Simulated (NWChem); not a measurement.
**A workflow on the pair ZnHOF···CH3FO**

Aim: the energy (singlet CH4F2O2Zn, B3LYP-D3(0)/cc-pVDZ), then the energy (singlet ZnHOF, B3LYP-D3(0)/cc-pVDZ), then the energy (singlet CH3FO, B3LYP-D3(0)/cc-pVDZ), then a single-point energy (singlet ZnHOF, B3LYP-D3(0)/cc-pVDZ), then a single-point energy (singlet CH3FO, B3LYP-D3(0)/cc-pVDZ) of CH4F2O2Zn and its partners. 

Program for the calculation: NWChem 7.3.0.

### Step 1. Starting point

CH4F2O2Zn has 10 atoms, charge 0, and is taken as a singlet. The two molecules were placed rigidly side by side, at 1 times their contact distance; the pair isn't optimised.

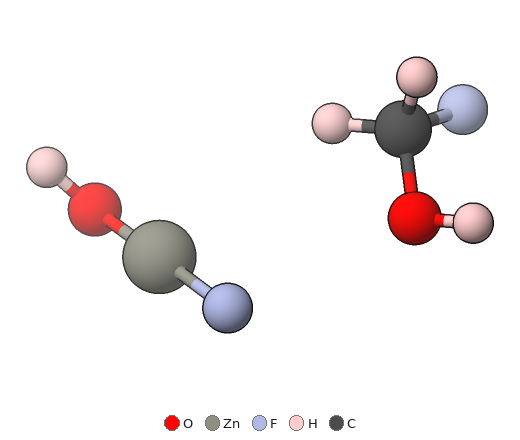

Viewed from a chosen angle; oxygen red, zinc grey, fluorine light blue, hydrogen pink, carbon dark grey.

### Step 2. A single-point energy at B3LYP-D3(0)/cc-pVDZ (run 1)

Contents of ch4f2o2zn.nw:

```
start ch4f2o2zn
memory total 2200 mb
charge 0

geometry noautosym nocenter noautoz
O     -1.156280     0.305980    -0.270900
Zn     0.394920    -0.280920     0.315700
F      1.868320    -0.922620     0.979400
H     -1.106980     0.897580    -1.024200
O      1.852980    -3.835370     0.226500
C      1.202360    -3.982560    -0.969680
F      0.290730    -5.018540    -0.915270
H      2.451670    -4.576920     0.355660
H      1.880570    -4.213750    -1.799390
H      0.648690    -3.060890    -1.154830
end

basis "ao basis" spherical bse
O library cc-pVDZ
Zn library cc-pVDZ
F library cc-pVDZ
H library cc-pVDZ
C library cc-pVDZ
end

dft
xc b3lyp
disp vdw 3
grid fine
convergence energy 1e-08
maxiter 100
mulliken
print low
end

task dft energy
```

Run with:

```sh
nwchem ch4f2o2zn.nw > ch4f2o2zn.out
```

The program printed:

```text
[...]
 d= 0,ls=0.0,diis     1  -2169.9673354291 -2.58D+03  1.49D-02  1.94D+00    61.6
[...]
 d= 0,ls=0.0,diis    11  -2170.1805257011 -7.84D-10  3.76D-07  9.19D-09   314.5
         Total DFT energy =    -2170.180525701112
      One electron energy =    -3844.141920270633
           Coulomb energy =     1378.745475820738
    Exchange-Corr. energy =     -116.385058352541
 Nuclear repulsion energy =      411.605992167722
    Dispersion correction =       -0.005015066398
[...]
      Total Density - Mulliken Population Analysis
     ---------------------------------------------
    Atom       Charge   Shell Charges
 -----------   ------   -------------------------------------------------------
    1 O    8     8.44   2.01  0.83  0.92  2.83  1.84  0.01
    2 Zn  30    29.34   2.00  2.00  2.00  0.03  0.70 -0.03  6.00  6.00  0.36  0.06  0.17  9.36  0.02  0.67  0.00
    3 F    9     9.41   2.01  0.89  1.05  3.31  2.15  0.00
    4 H    1     0.84   0.69  0.07  0.08
    5 O    8     8.20   2.01  0.84  0.85  2.88  1.61  0.01
    6 C    6     5.69   2.01  0.70  0.28  1.98  0.55  0.18
    7 F    9     9.25   2.01  0.90  1.00  3.34  2.00  0.01
    8 H    1     0.86   0.70  0.08  0.08
    9 H    1     1.00   0.77  0.20  0.03
   10 H    1     0.98   0.78  0.18  0.02
[...]
```

Wall time 5.3 min (1 thread of AMD EPYC 9R45 (Zen 5), shared host); peak memory 0.17 GiB.

### Step 3. ZnHOF: a single-point energy at B3LYP-D3(0)/cc-pVDZ (run 2)

Contents of fhozn.nw:

```
start fhozn
memory 2200 mb

geometry noautosym nocenter noautoz
  O    -1.156280    0.305980   -0.270900
  Zn    0.394920   -0.280920    0.315700
  F     1.868320   -0.922620    0.979400
  H    -1.106980    0.897580   -1.024200
end

basis spherical bse
  O library cc-pVDZ
  Zn library cc-pVDZ
  F library cc-pVDZ
  H library cc-pVDZ
end

dft
  xc b3lyp
  disp vdw 3
  grid fine
  convergence energy 1e-08
  maxiter 100
  mulliken
  print low
end

task dft energy
```

Run with:

```sh
nwchem fhozn.nw > fhozn.out
```

The program printed:

```text
Northwest Computational Chemistry Package (NWChem) 7.3.0
             --------------------------------------------------------

           Job information
           ---------------

    nwchem branch   = 7.3.0
    use scalapack   = T
    input           = fhozn.nw
    prefix          = fhozn.
    data base       = ./fhozn.db
    status          = startup
    nproc           =        1

           Memory information
           ------------------

    heap     =     72089596 doubles =      550.0 Mbytes
    stack    =     72089601 doubles =      550.0 Mbytes
    global   =    144179200 doubles =     1100.0 Mbytes (distinct from heap & stack)
    total    =    288358397 doubles =     2200.0 Mbytes
    verify   = yes
    hardfail = no

[... 34 lines left out ...]
            Nuclear Dipole moment (a.u.)
[... 68 lines left out ...]
           Memory utilization after 1st SCF pass:
           Heap Space remaining (MW):       37.05            37052508
          Stack Space remaining (MW):       72.09            72089068

   convergence    iter        energy       DeltaE   RMS-Dens  Diis-err    time
 ---------------- ----- ----------------- --------- --------- ---------  ------
 d= 0,ls=0.0,diis     1  -1955.0736148438 -2.13D+03  2.10D-02  1.17D+00    50.3
 d= 0,ls=0.0,diis     2  -1954.8175742181  2.56D-01  1.30D-02  4.10D+00    66.4
 d= 0,ls=0.0,diis     3  -1955.1997723305 -3.82D-01  2.44D-03  6.02D-02    82.4
 d= 0,ls=0.0,diis     4  -1955.2003015529 -5.29D-04  1.49D-03  7.36D-02    98.5
 d= 0,ls=0.0,diis     5  -1955.2030424425 -2.74D-03  1.38D-04  3.48D-04   114.5
  Resetting Diis
 d= 0,ls=0.0,diis     6  -1955.2030615182 -1.91D-05  2.49D-05  4.01D-06   130.5
```

It took 2.2 min on 1 thread of AMD EPYC 9R45 (Zen 5), shared host.

Time ran out before the run finished.

### Step 4. CH3FO: a single-point energy at B3LYP-D3(0)/cc-pVDZ (run 3)

Contents of run.nw:

```
start run
title "CH3FO"
memory 2200 mb

geometry units atomic noautosym nocenter noautoz
O      3.50162471    -7.24779889     0.42802297
C      2.27213110    -7.52594767    -1.83242963
F      0.54940008    -9.48366615    -1.72960963
H      4.63298485    -8.64912529     0.67209999
H      3.55376226    -7.96283346    -3.40035429
H      1.22584644    -5.78424380    -2.18231242
end

basis "ao basis" spherical bse
* library cc-pVDZ
end

dft
xc b3lyp
disp vdw 3
grid fine
convergence energy 1e-08
maxiter 100
mulliken
noprint "final vectors analysis"
end

task dft energy
```

Run with:

```sh
nwchem run.nw > run.out
```

The program printed:

```text
[...]
          Wavefunction type:  closed shell.
          No. of atoms     :     6
          No. of electrons :    26
[...]
          Charge           :     0
          Spin multiplicity:     1
[...]
          AO basis - number of functions:    57
[...]
              XC Information
              --------------
                         B3LYP Method XC Potential
                     Hartree-Fock (Exact) Exchange  0.200
                        Slater Exchange Functional  0.800 local
                    Becke 1988 Exchange Functional  0.720 non-local
              Lee-Yang-Parr Correlation Functional  0.810
                  VWN I RPA Correlation Functional  0.190 local
[...]
 d= 0,ls=0.0,diis     1   -214.8968676364 -2.94D+02  1.67D-02  7.37D-01     0.5
[...]
 d= 0,ls=0.0,diis    10   -214.9749608182 -1.06D-09  2.36D-07  4.27D-10     3.7
         Total DFT energy =     -214.974960818186
      One electron energy =     -453.897557738577
           Coulomb energy =      185.144830438553
    Exchange-Corr. energy =      -25.661076223981
 Nuclear repulsion energy =       79.440502706635
    Dispersion correction =       -0.001660000816
[...]
      Total Density - Mulliken Population Analysis
     ---------------------------------------------
    Atom       Charge   Shell Charges
 -----------   ------   -------------------------------------------------------
    1 O    8     8.23   2.01  0.84  0.84  2.88  1.64  0.01
    2 C    6     5.69   2.01  0.70  0.28  1.98  0.54  0.18
    3 F    9     9.25   2.01  0.90  1.00  3.34  2.00  0.01
    4 H    1     0.86   0.70  0.08  0.08
    5 H    1     1.00   0.77  0.20  0.03
    6 H    1     0.98   0.77  0.18  0.03
[...]
```

Run time: 4.2 s. Hardware: 1 thread of AMD EPYC 9R45 (Zen 5), shared host; peak memory 0.12 GiB.

### Step 5. ZnHOF among ghost functions: the energy at B3LYP-D3(0)/cc-pVDZ (with ghost functions) (run 4)

Contents of fhozn.nw:

```
start fhozn
title "FHOZn"
memory total 2200 mb

geometry units atomic noautosym nocenter noautoz
   O  -2.18505252  0.57821840 -0.51192681
   Zn  0.74629064 -0.53086186  0.59658654
   F   3.53061311 -1.74349912  1.85079777
   H  -2.09188903  1.69618037 -1.93545750
   bqO      3.501625    -7.247799     0.428023
   bqC      2.272131    -7.525948    -1.832430
   bqF      0.549400    -9.483666    -1.729610
   bqH      4.632985    -8.649125     0.672100
   bqH      3.553762    -7.962833    -3.400354
   bqH      1.225846    -5.784244    -2.182312
end

basis spherical bse
   O library cc-pVDZ
   Zn library cc-pVDZ
   F library cc-pVDZ
   H library cc-pVDZ
   bqO library O cc-pVDZ
   bqC library C cc-pVDZ
   bqF library F cc-pVDZ
   bqH library H cc-pVDZ
end

dft
   xc b3lyp
   disp vdw 3
   grid fine
   convergence energy 1e-08
   iterations 100
   mulliken
   print low
end

task dft energy
```

Run with:

```sh
nwchem fhozn.nw > fhozn.out
```

The program printed:

```text
[...]
 d= 0,ls=0.0,diis     1  -1955.0753477584 -2.13D+03  1.23D-02  1.17D+00    59.9
[...]
 d= 0,ls=0.0,diis    10  -1955.2047597871 -6.56D-10  2.43D-07  3.36D-09   279.5
         Total DFT energy =    -1955.204759787071
      One electron energy =    -3081.084979911111
           Coulomb energy =     1038.940914553633
    Exchange-Corr. energy =      -90.730359235288
 Nuclear repulsion energy =      177.670501044563
    Dispersion correction =       -0.000836238868
[...]
      Total Density - Mulliken Population Analysis
     ---------------------------------------------
    Atom       Charge   Shell Charges
 -----------   ------   -------------------------------------------------------
    1 O    8     8.44   2.01  0.83  0.92  2.83  1.84  0.01
    2 Zn  30    29.31   2.00  2.00  2.00  0.03  0.70 -0.04  6.00  6.00  0.36  0.05  0.15  9.36  0.02  0.66  0.00
    3 F    9     9.41   2.01  0.89  1.05  3.31  2.16  0.00
    4 H    1     0.83   0.69  0.07  0.08
    5 X    0     0.00   0.00  0.00 -0.00 -0.00  0.00 -0.00
    6 X    0     0.00  -0.00 -0.00  0.00 -0.00  0.00 -0.00
    7 X    0    -0.00  -0.00  0.00 -0.00 -0.00 -0.00 -0.00
    8 X    0     0.00   0.00  0.00  0.00
    9 X    0     0.00   0.00  0.00 -0.00
   10 X    0    -0.00  -0.00 -0.00  0.00
[...]
```

It took 4.7 min on 1 thread of AMD EPYC 9R45 (Zen 5), shared host; peak memory 0.17 GiB.

### Step 6. CH3FO among ghost functions: a single-point energy at B3LYP-D3(0)/cc-pVDZ (with ghost functions) (run 5)

Contents of ch3fo.nw:

```
echo
start ch3fo
title "CH3FO B3LYP"
memory 2200 mb

geometry units angstroms noautosym nocenter noautoz
  O      1.852980    -3.835370     0.226500
  C      1.202360    -3.982560    -0.969680
  F      0.290730    -5.018540    -0.915270
  H      2.451670    -4.576920     0.355660
  H      1.880570    -4.213750    -1.799390
  H      0.648690    -3.060890    -1.154830
  bqO     -1.156280     0.305980    -0.270900
  bqZn     0.394920    -0.280920     0.315700
  bqF      1.868320    -0.922620     0.979400
  bqH     -1.106980     0.897580    -1.024200
end

basis "ao basis" spherical bse
  O library cc-pVDZ
  C library cc-pVDZ
  F library cc-pVDZ
  H library cc-pVDZ
  bqO library O cc-pVDZ
  bqZn library Zn cc-pVDZ
  bqF library F cc-pVDZ
  bqH library H cc-pVDZ
end

dft
  xc b3lyp
  disp vdw 3
  grid fine
  convergence energy 1e-08
  maxiter 100
  mulliken
  print low
end

task dft energy
```

Run with:

```sh
nwchem ch3fo.nw > ch3fo.out
```

The program printed:

```text
[...]
 d= 0,ls=0.0,diis     1   -214.8984307701 -2.94D+02  7.32D-03  7.37D-01    23.3
[...]
 d= 0,ls=0.0,diis    10   -214.9767748283 -9.73D-10  1.01D-07  4.03D-10   228.0
         Total DFT energy =     -214.976774828319
      One electron energy =     -453.855374240124
           Coulomb energy =      185.096154623111
    Exchange-Corr. energy =      -25.656403643375
 Nuclear repulsion energy =       79.440508432442
    Dispersion correction =       -0.001660000373
[...]
      Total Density - Mulliken Population Analysis
     ---------------------------------------------
    Atom       Charge   Shell Charges
 -----------   ------   -------------------------------------------------------
    1 O    8     8.22   2.01  0.84  0.85  2.88  1.62  0.01
    2 C    6     5.70   2.01  0.70  0.28  1.99  0.55  0.18
    3 F    9     9.25   2.01  0.90  1.00  3.34  2.00  0.01
    4 H    1     0.86   0.70  0.08  0.08
    5 H    1     1.00   0.77  0.20  0.03
    6 H    1     0.96   0.77  0.17  0.02
    7 X    0    -0.00  -0.00 -0.00  0.00 -0.00 -0.00 -0.00
    8 X    0     0.02  -0.00 -0.00 -0.00 -0.00 -0.00  0.01  0.00 -0.00  0.00 -0.00  0.02 -0.00 -0.00  0.00 -0.00
    9 X    0     0.00  -0.00 -0.00 -0.00 -0.00  0.00  0.00
   10 X    0    -0.00  -0.00 -0.00 -0.00
[...]
```

Run time: 3.8 min. Hardware: 1 thread of AMD EPYC 9R45 (Zen 5), shared host; peak memory 0.17 GiB.

### Step 7. Summary of results

```
                                                                                                                  quantity                value
                                                                                  run 1, B3LYP-D3(0)/cc-pVDZ: total energy       -2170.18053 Eh
                                                                             run 1, B3LYP-D3(0)/cc-pVDZ: dispersion energy        -13.17 kJ/mol
                                                                                                       CH3FO: total energy        -214.97496 Eh
                                                                                                      CH3FO: dipole moment               1.73 D
                                                                                                  CH3FO: dispersion energy         -4.36 kJ/mol
                                                                                 ZnHOF among ghost functions: total energy       -1955.20476 Eh
                                                                            ZnHOF among ghost functions: dispersion energy         -2.20 kJ/mol
                                                                                 CH3FO among ghost functions: total energy        -214.97677 Eh
                                                                            CH3FO among ghost functions: dispersion energy         -4.36 kJ/mol
                                                                                                                     ZnHOF  no result (timeout)
interaction energy of the rigid parts ZnHOF and CH3FO (parts in the whole basis, counterpoise; closest atoms 3.01 Å apart)             0.027 eV
```

**Reading.** The interaction energy of the rigid parts ZnHOF and CH3FO (parts in the whole basis, counterpoise; closest atoms 3.01 Å apart) is 0.03 eV (2.6 kJ/mol): the parts repel at this shape. Mulliken charges (CH3FO) run from -0.25 on F3 to +0.31 on C2; they depend strongly on the basis. 1 of the 5 runs did not end normally.
